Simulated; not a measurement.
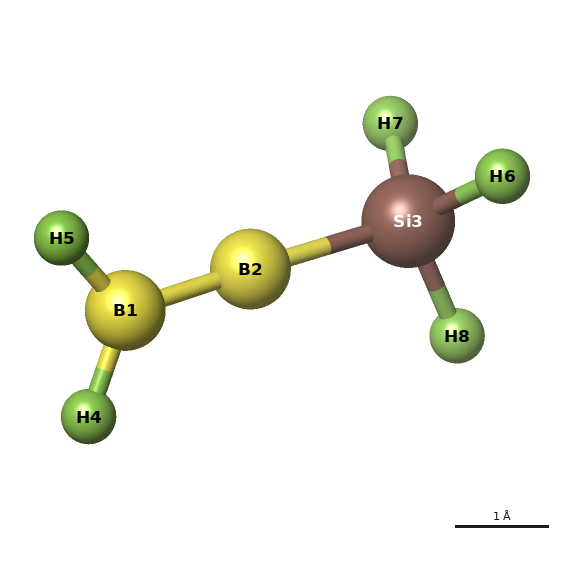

Atoms carry their numbers in the input. State: neutral, doublet. The computed structure is the end point of a PBE-D4/def2-SVP optimisation. No frequency run is at hand to confirm it as a minimum.

Give the bond lengths.

```tsv
bond	length (Å)
B1–B2	1.587
B1–H4	1.222
B1–H5	1.222
B2–Si3	1.993
Si3–H6	1.505
Si3–H7	1.505
Si3–H8	1.508
```

The calculation behind this (8 atoms in its input) took 13 s on 2 threads of Arm Neoverse V2. The host was shared, and the program was a development build.
